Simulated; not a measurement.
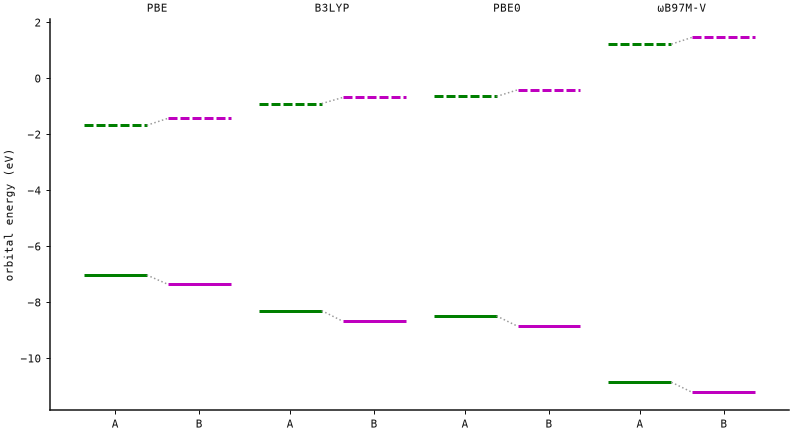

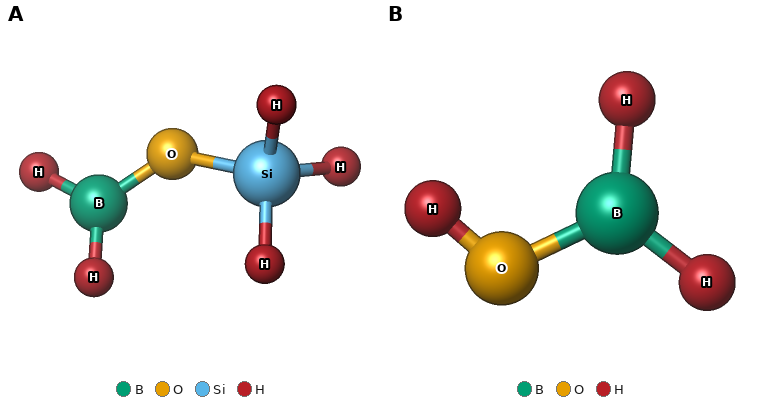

One change: A, BSiH₅O (SMILES BO[SiH3]), becomes B, BH₃O (SMILES BO). SiH₃ on O is replaced by H. HOMO (solid) and LUMO (dashed) computed in def2-TZVPP at PBE0-D4/def2-TZVP geometries, both minima by their frequencies, gas phase. Empty levels above zero depend strongly on the basis.

> What does the change do to HOMO and LUMO?

PBE: the HOMO falls by 0.33 eV, the LUMO rises by 0.25 eV, and the separation goes from 5.35 to 5.92 eV. B3LYP: the HOMO falls by 0.38 eV, the LUMO rises by 0.22 eV, and the separation goes from 7.39 to 7.99 eV. PBE0: the HOMO falls by 0.37 eV, the LUMO rises by 0.24 eV, and the separation goes from 7.84 to 8.44 eV. ωB97M-V: the HOMO falls by 0.37 eV, the LUMO rises by 0.25 eV, and the separation goes from 12.08 to 12.69 eV.

> Do the functionals agree on the effect?

They agree on the direction for both levels; the HOMO shift lies between −0.38 and −0.33 eV and the LUMO shift between 0.22 and 0.25 eV, while the separations themselves differ by up to 6.8 eV between functionals.
